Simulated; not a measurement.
## Nudged elastic band, with input and output: AlH₃SCl₂O (part 2 of 2)

Continued. System: AlH₃SCl₂O. Method: RKS PBE-D4/6-31G*. One setting was made poor on purpose. It belongs to a series of runs on one base structure; here: band between the two ends.

Geometry of the input (Å):
```
Al -0.0070  0.1446  0.2466
O  -0.1036  -0.3551  1.9057
H  -0.4006  -1.2636  2.0938
Cl 1.6537  -0.4853  -0.9339
Cl -1.8085  0.5379  -0.8237
S  0.7051  2.4437  0.8392
H  1.6822  2.0332  1.6924
H  -0.2062  2.5755  1.8410
```

**Output, continued**
```
NEB iter  47: max|band force component| = 7.635e-2 eV/Å  barrier→ = 0.2149 eV  barrier← = 0.5098 eV  CI = image 4  Δτ_max = 0.0078 Å  (121 SCF iters)
NEB iter  48: max|band force component| = 1.121e-1 eV/Å  barrier→ = 0.2147 eV  barrier← = 0.5096 eV  CI = image 4  Δτ_max = 0.0022 Å  (153 SCF iters)
NEB iter  49: max|band force component| = 5.794e-2 eV/Å  barrier→ = 0.2146 eV  barrier← = 0.5095 eV  CI = image 4  Δτ_max = 0.0021 Å  (133 SCF iters)
NEB iter  50: max|band force component| = 9.111e-2 eV/Å  barrier→ = 0.2146 eV  barrier← = 0.5095 eV  CI = image 4  Δτ_max = 0.0016 Å  (129 SCF iters)
the calculation of the forces begins
reference -44556.48288055 eV, -1637.4205443914 hartree; 37, 37 occupied and 60, 60 virtual orbitals, 1143 factors
1143 factors; their error is unknown
mean field evaluation 2464: about -44555.9852 eV, gradient 1.5e-1 eV
mean field -44555.98520483 eV, -1637.4022551460 hartree, gradient 2.6e-5 eV, S^2 0.000000; 1 other end points of the search recorded, 0 dependent functions left out
the calculation of the forces begins
reference -44555.98524771 eV, -1637.4022567220 hartree; 37, 37 occupied and 60, 60 virtual orbitals, 1143 factors
NEB iter  51: max|band force component| = 3.711e-2 eV/Å  barrier→ = 0.2145 eV  barrier← = 0.5095 eV  CI = image 4  Δτ_max = 0.0000 Å  (314 SCF iters)
```

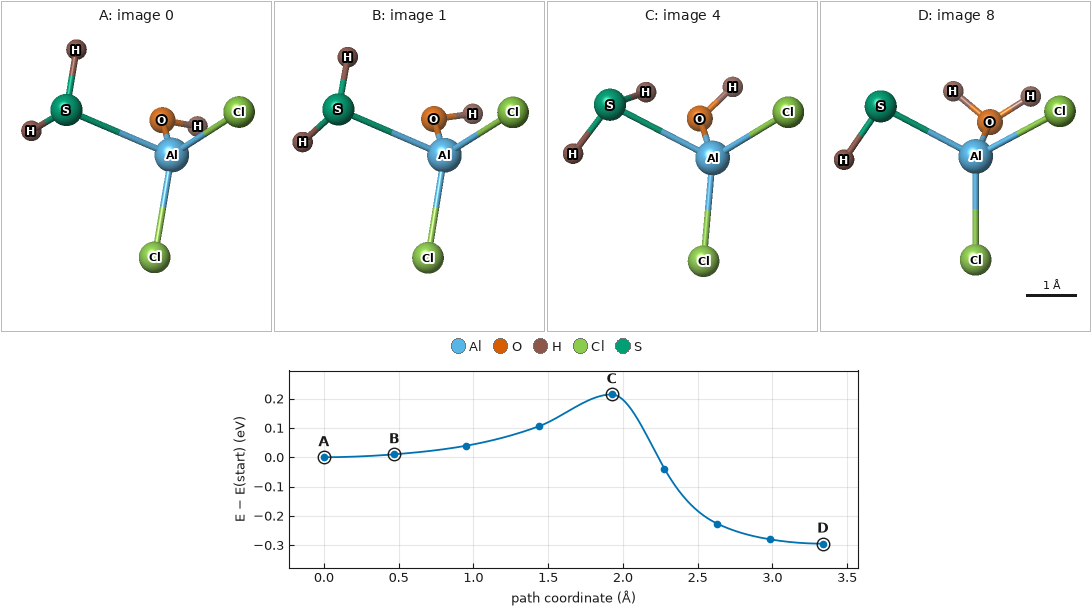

Images of the last band (counted from 0; ball-and-stick, seen at a tilt) above the energy along the path; the line is a cubic interpolation that uses the forces. The highest image is number 4, 0.215 eV above the start and 0.509 eV above the end (the climbing image); the end lies 0.295 eV below the start. The path is 3.34 Å long. The band converged in 51 iterations.

```
Total energy: -44556.23588983 eV, -1637.4114676498 hartree
Atom 0 at     0.078958     0.350152     0.108282 Å, force    -0.005246    -0.013656     0.003764 eV/Å
Atom 1 at    -0.012231    -0.164341     1.859044 Å, force    -0.006037    -0.008423     0.001307 eV/Å
Atom 2 at    -0.847496    -0.568024     2.171893 Å, force    -0.007872     0.003438     0.017691 eV/Å
Atom 3 at     1.791306    -0.341317    -0.920666 Å, force    -0.005027     0.010587    -0.010695 eV/Å
Atom 4 at    -1.823673     0.330506    -0.828160 Å, force     0.008933    -0.000906    -0.018535 eV/Å
Atom 5 at     0.446734     2.487167     1.144432 Å, force     0.000692    -0.002972     0.001753 eV/Å
Atom 6 at     1.784596     2.294174     1.307046 Å, force     0.002874     0.008634    -0.002781 eV/Å
Atom 7 at     0.096805     1.242683     2.019126 Å, force     0.011685     0.003298     0.007495 eV/Å
Dipole moment:    -0.008265     0.164167     0.670167 e Å
this run last wrote the band of iteration 51 to [file]
```

**The last band as extended XYZ (Å, eV, eV/Å)**
```
8
Properties=species:S:1:pos:R:3:forces:R:3 image=0 energy=-44556.45038
Al   -0.0070    0.1446    0.2466    0.0033   0.0030   0.0040
O    -0.1036   -0.3551    1.9057    0.0011   0.0056  -0.0044
H    -0.4006   -1.2636    2.0938    0.0004  -0.0037   0.0000
Cl    1.6537   -0.4853   -0.9339    0.0000  -0.0012   0.0004
Cl   -1.8085    0.5379   -0.8237   -0.0026   0.0012   0.0001
S     0.7051    2.4437    0.8392   -0.0014  -0.0066   0.0027
H     1.6822    2.0332    1.6924   -0.0019   0.0011   0.0002
H    -0.2062    2.5755    1.8410    0.0011   0.0007  -0.0029
8
Properties=species:S:1:pos:R:3:forces:R:3 image=1 energy=-44556.44033
Al    0.0141    0.1586    0.2274   -0.0082  -0.0070   0.0089
O    -0.0926   -0.3123    1.8968   -0.0114  -0.0031  -0.0024
H    -0.5876   -1.1235    2.1083    0.0084  -0.0452  -0.0011
Cl    1.7115   -0.4210   -0.9238   -0.0035   0.0038   0.0080
Cl   -1.7994    0.4390   -0.8567    0.0028   0.0070  -0.0057
S     0.6254    2.4722    0.8812    0.0029  -0.0037  -0.0097
H     1.7656    2.0913    1.5184    0.0073   0.0050  -0.0034
H    -0.1221    2.3267    2.0094    0.0016   0.0432   0.0054
8
Properties=species:S:1:pos:R:3:forces:R:3 image=2 energy=-44556.41111
Al    0.0255    0.1841    0.2082   -0.0151  -0.0164   0.0133
O    -0.0987   -0.2810    1.8843   -0.0248  -0.0092   0.0004
H    -0.7378   -0.9806    2.1080    0.0127  -0.0784  -0.0025
Cl    1.7519   -0.3712   -0.9058   -0.0088   0.0047   0.0091
Cl   -1.7974    0.3874   -0.8739    0.0092   0.0117  -0.0216
S     0.5507    2.4963    0.9614    0.0052  -0.0041  -0.0179
H     1.8137    2.1906    1.3648    0.0114   0.0072  -0.0157
H     0.0072    2.0056    2.1141    0.0102   0.0844   0.0349
8
Properties=species:S:1:pos:R:3:forces:R:3 image=3 energy=-44556.34525
Al    0.0399    0.2351    0.1720   -0.0258  -0.0583   0.0261
O    -0.0690   -0.2461    1.8627   -0.0297  -0.0527  -0.0033
H    -0.8374   -0.7814    2.1313   -0.0003  -0.0923   0.0004
Cl    1.7757   -0.3361   -0.9071   -0.0120   0.0209  -0.0003
Cl   -1.8122    0.3638   -0.8629    0.0114   0.0188  -0.0348
S     0.4943    2.5027    1.0759    0.0119   0.0018  -0.0164
H     1.8153    2.2655    1.2999    0.0136   0.0120  -0.0134
H     0.1084    1.6275    2.0892    0.0308   0.1499   0.0418
8
Properties=species:S:1:pos:R:3:forces:R:3 image=4 energy=-44556.23585
Al    0.0790    0.3502    0.1083   -0.0052  -0.0137   0.0038
O    -0.0122   -0.1643    1.8590   -0.0060  -0.0084   0.0013
H    -0.8475   -0.5680    2.1719   -0.0079   0.0034   0.0177
Cl    1.7913   -0.3413   -0.9207   -0.0050   0.0106  -0.0107
Cl   -1.8237    0.3305   -0.8282    0.0089  -0.0009  -0.0185
S     0.4467    2.4872    1.1444    0.0007  -0.0030   0.0018
H     1.7846    2.2942    1.3070    0.0029   0.0086  -0.0028
H     0.0968    1.2427    2.0191    0.0117   0.0033   0.0075
8
Properties=species:S:1:pos:R:3:forces:R:3 image=5 energy=-44556.48900
Al    0.1203    0.4669    0.0588    0.1028   0.3541  -0.1512
O    -0.0167   -0.0791    1.8995    0.0525   0.2170   0.0658
H    -0.8608   -0.4903    2.1919   -0.0255   0.1514   0.0558
Cl    1.7997   -0.4021   -0.8824   -0.0103  -0.0687   0.0152
Cl   -1.8061    0.2958   -0.8158    0.0277  -0.0552   0.0525
S     0.4707    2.5410    1.0351    0.0517   0.1413  -0.2391
H     1.7904    2.3047    1.2789    0.0097   0.0433  -0.0514
H     0.0177    0.9941    2.0951   -0.2086  -0.7832   0.2524
8
Properties=species:S:1:pos:R:3:forces:R:3 image=6 energy=-44556.67717
Al    0.1646    0.5681    0.0460    0.0233   0.0783  -0.0102
O    -0.0473   -0.0795    1.9150   -0.0106  -0.0205   0.0004
H    -0.9109   -0.4987    2.1270   -0.0394  -0.0175  -0.0364
Cl    1.7929   -0.4748   -0.8153   -0.0088  -0.0186   0.0272
Cl   -1.7831    0.2717   -0.7593    0.0149  -0.0030   0.0221
S     0.5342    2.6305    0.8850    0.0282   0.0608  -0.0884
H     1.8316    2.3500    1.1947    0.0199   0.0526  -0.0571
H    -0.0671    0.8638    2.2678   -0.0274  -0.1321   0.1424
8
Properties=species:S:1:pos:R:3:forces:R:3 image=7 energy=-44556.73054
Al    0.1917    0.6032    0.0812    0.0059   0.0114   0.0089
O    -0.1099   -0.1124    1.9256   -0.0109  -0.0119   0.0006
H    -1.0142   -0.4860    2.0307   -0.0103  -0.0175  -0.0205
Cl    1.8099   -0.5133   -0.7101    0.0000  -0.0040   0.0157
Cl   -1.7549    0.2667   -0.7257    0.0039   0.0098   0.0106
S     0.5799    2.6801    0.8129    0.0091   0.0138  -0.0150
H     1.9044    2.4447    1.0252    0.0171   0.0306  -0.0393
H    -0.0918    0.7481    2.4212   -0.0147  -0.0321   0.0392
8
Properties=species:S:1:pos:R:3:forces:R:3 image=8 energy=-44556.74531
Al    0.2191    0.6245    0.1296    0.0024  -0.0001   0.0048
O    -0.1812   -0.1402    1.9381    0.0044  -0.0010   0.0020
H    -1.1009   -0.4907    1.9604   -0.0008   0.0029  -0.0038
Cl    1.8382   -0.5391   -0.5947   -0.0031   0.0017   0.0020
Cl   -1.7187    0.2873   -0.7105   -0.0020  -0.0014  -0.0002
S     0.6297    2.7106    0.7871    0.0023   0.0012  -0.0011
H     1.9799    2.5389    0.8076   -0.0023  -0.0006  -0.0004
H    -0.1511    0.6397    2.5433   -0.0010  -0.0028  -0.0033
```

**Key numbers**

| quantity | value |
| --- | --- |
| outcome | converged |
| highest image above the start | 0.214 eV |
| highest image above the end | 0.509 eV |
| hardware | 2 threads of Arm Neoverse V2, 24 GiB of memory available, shared host |
| wall time | 11 min (CPU time 21 min) |
| peak memory | 0.14 GiB |

A deliberately poor setting: step length. Whether the highest image is a saddle point, and of what order, was not checked.
